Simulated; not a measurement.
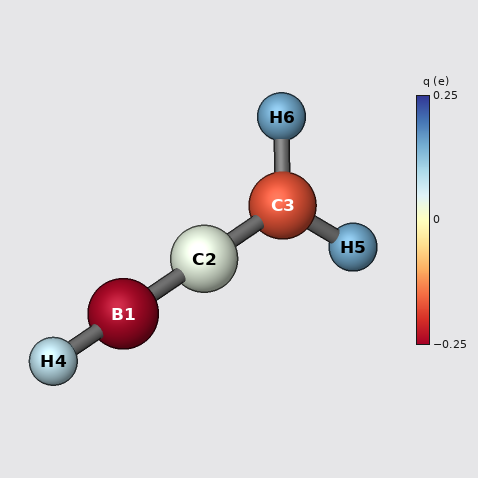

Atoms are coloured by their Mulliken charges. The computed structure is the end point of a PBE0-D4/def2-TZVP optimisation. No frequency run is at hand to confirm it as a minimum. Level of theory: RKS PBE0-D4/def2-TZVP.

Which atom carries the highest charge (most positive or least negative)?

Answer. H5, H6 (0.15 e).

And the lowest?

Answer. B1 (−0.24 e).

List the Mulliken charges.

```tsv
atom	value (e)
B1	−0.24
C2	0.03
C3	−0.17
H4	0.08
H5	0.15
H6	0.15
```

Mulliken values depend strongly on the basis set and can even reverse the polarity of a bond.

The PBE0-D4/def2-TZVP run behind this (6 atoms in its input) took 4.3 s of wall time on 2 threads of Intel Xeon Gold 6455B. The host was shared, so the time is rough. The program was a development build.
